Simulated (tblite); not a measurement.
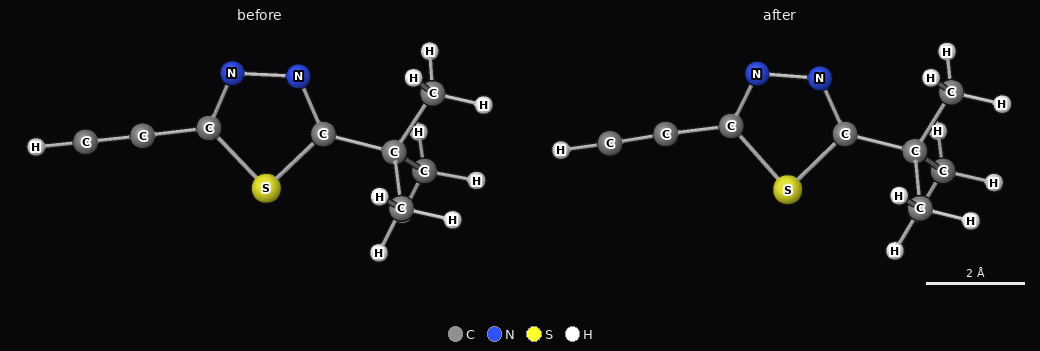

The structure of C8H10N2S before (left) and after (right) a relaxation, at one scale.

A ball-and-stick model, seen at a tilt.

Theory: GFN2-xTB geometry optimisation, gas phase (tblite). 

Question: What changed between the two?

Answer: The atom that moves furthest after the best rigid fit is an H atom (0.12 Å). By element the largest moves are H 0.12 Å, N 0.10 Å, C 0.09 Å, S 0.04 Å. Some distances before and after: N–N 1.382 → 1.317 Å, C–S 1.722 → 1.764 Å, C–N 1.324 → 1.285 Å, C–C 1.516 → 1.493 Å. Bond angles that change, for instance: C–C–N 122.2° → 125.7°, C–S–C 88.1° → 85.2°, C–C–S 124.2° → 121.3°. Over 40 geometry steps the energy falls by 0.263 eV.

The GFN2-xTB geometry optimisation behind this (21 atoms in its input) took 0.4 s of wall time on one thread of Arm Neoverse V1, with a peak memory of 0.18 GiB. The host was shared with other jobs, which can slow a run.
